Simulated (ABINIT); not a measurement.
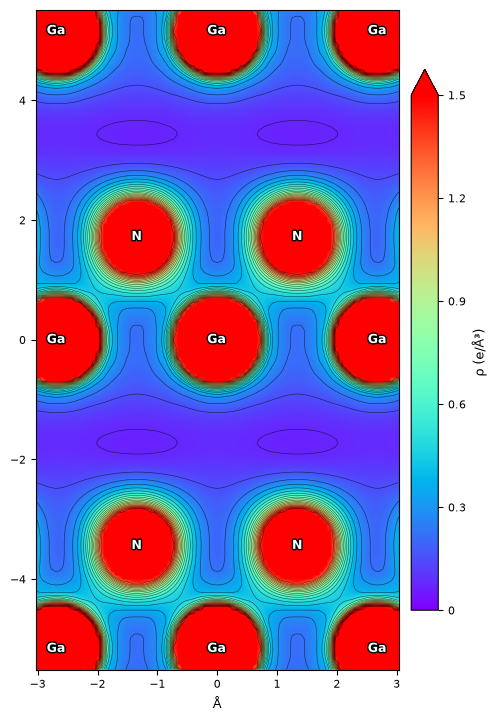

Figure. GaN. Valence charge density (pseudo) on the (110) plane of the conventional cell.

Space group P-6m2; a generated structure, not necessarily the stable one.

Computed with ABINIT, Kohn-Sham DFT of a periodic cell, PBE, JTH PAW PBE v2.0.

The density is the valence pseudo-density of a PAW calculation; it isn't the true density close to the nuclei.

The calculation's input:

```
# Pseudopotentials
pp_dirpath "./"
pseudos "Ga.GGA_PBE-JTH.xml, N.GGA_PBE-JTH.xml"

# Structure
acell 2.98064 2.980640035 2.68337 Angstrom
rprim
     1.0000000000     0.0000000000     0.0000000000
    -0.4999999941     0.8660254072     0.0000000000
     0.0000000000     0.0000000000     1.0000000000
ntypat 2
znucl 31 7
natom 2
typat 1 2
xred
     0.6666700000     0.3333300000     0.5000000000
     0.0000000000     0.0000000000     0.0000000000
nsym 1

# Plane-wave basis
ecut 26.0
pawecutdg 48.0
pawxcdev 0

# k points
kptopt 2
ngkpt 10 10 10
nshiftk 1
shiftk 0.0 0.0 0.0

# Exchange and correlation
ixc 11

# Bands and occupations
nband 13
occopt 3
tsmear 0.00183747

# SCF cycle
nstep 100
tolvrs 1.0e-9

# Output
iomode 3
prtwf 0
prteig 0
prtebands 0
enunit 2
prtden 1
prtvha 1
prtvclmb 1
prtpot 1
```

Run with:

```sh
abinit run.abi > log 2>&1
```

Below, planes, directions and counts refer to the conventional cell (a = 2.98 Å, b = 2.98 Å, c = 2.68 Å, α = 90.00°, β = 90.00°, γ = 120.00°).

> Interpret the plot.

Atoms in the plane: Ga and N. Ga–N (2.18 Å): ρ is about 0.46 e/Å³ halfway. Between the atoms the lowest density in this plane is 0.07 e/Å³.

Cost: the PBE single point behind this (2 atoms in its input) needed 3.1 min (wall time) on one thread of Arm Neoverse V1. The host was shared with other jobs, which can slow a run.
